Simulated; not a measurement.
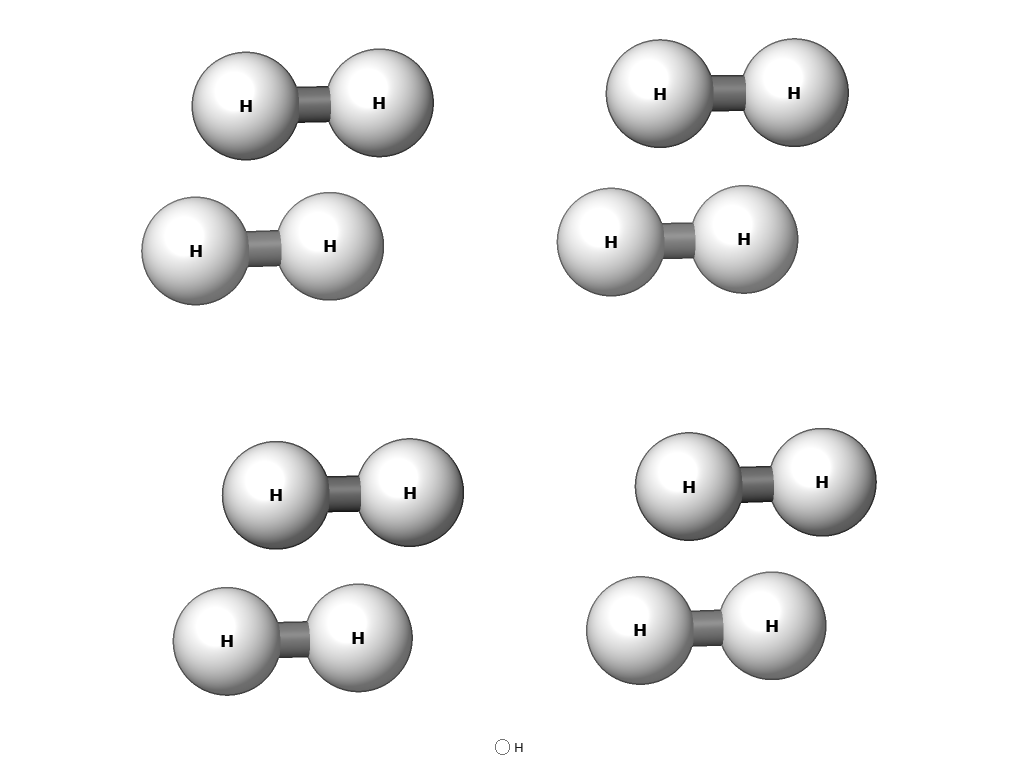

The picture comes from a calculation with the program.

Every bond is drawn as one stick, whatever its order.

Geometry: a fixed input geometry, not necessarily a minimum.

Question: Give the formula.

Answer: H₁₆, 16 atoms: 16 hydrogen. Judged by distances it falls into 8 fragments: H2, H2, H2, H2, H2, H2, H2, H2.

Question: Count the bonded pairs by element.

Answer: 8 H–H.

Question: Describe its rings.

Answer: It has no ring.

Question: Give a SMILES string for it.

Answer: [H][H].[H][H].[H][H].[H][H].[H][H].[H][H].[H][H].[H][H]
